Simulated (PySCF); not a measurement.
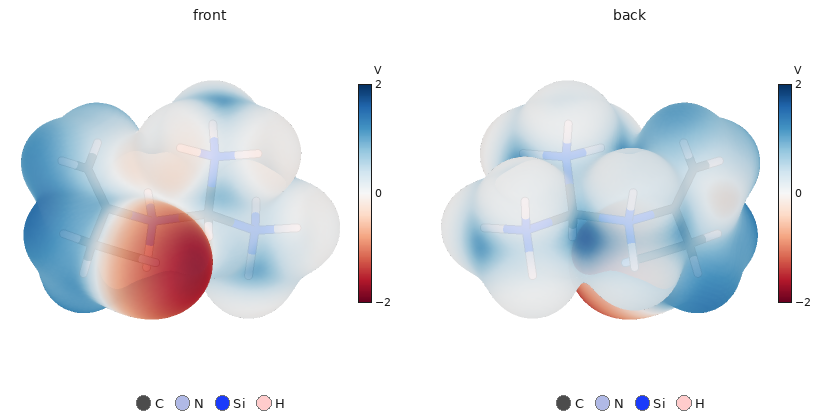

The picture shows: C$_{5}$H$_{13}$NSi$_{3}$. The electrostatic potential painted on the density surface at 0.002 e/bohr³, seen from the front and from behind; the colour scale runs from red (negative) to blue (positive).

Geometry: GFN2-xTB.

Method: PBE0/pcSseg-1, SCF density, gas phase, non-relativistic (PySCF 2.14.0).

Input file:

```
{"job": {"kind": "nmr", "xc": "PBE0", "basis": "pcSseg-1"}, "charge": 0, "multiplicity": 1}
C     -1.773072     1.393275    -1.486619
C     -1.575389     0.215816    -0.914206
C     -2.680831    -0.429506    -0.111156
C     -2.297196    -0.503935     1.273452
N     -1.972654    -0.547630     2.369273
Si     0.077281    -0.707174    -0.999056
C      1.136587    -0.328931     0.530616
Si     1.409760     1.538254     0.791612
Si     2.760447    -1.320715     0.511935
H     -2.707363     1.932855    -1.414984
H     -0.998033     1.869658    -2.062618
H     -2.861037    -1.447296    -0.471396
H     -3.611541     0.142620    -0.182061
H      0.742631    -0.297951    -2.240767
H     -0.242063    -2.143649    -1.071130
H      0.573122    -0.674495     1.402317
H      2.122172     2.093781    -0.363585
H      0.124666     2.229274     0.928532
H      2.204640     1.765913     2.000201
H      2.468834    -2.752606     0.387970
H      3.580915    -0.911125    -0.630615
H      3.507712    -1.097047     1.751436
```

Command:

```sh
OMP_NUM_THREADS=1 python probes_run.py task.json out
```

Which sites attract a positive test charge, and which a negative one?

Answer. A positive charge is drawn to the negative regions and a negative charge to the positive ones. The most negative region (about −1.7 V) lies over N5, the most positive (about +1.4 V) over Si6, Si9 and H13. N5 is a likely acceptor of a hydrogen bond.

The PBE0/pcSseg-1 NMR shielding run behind this (22 atoms in its input) took 2.1 min of wall time on one thread of Arm Neoverse N1, with a peak memory of 1.1 GiB. The host was shared with other jobs, which can slow a run.
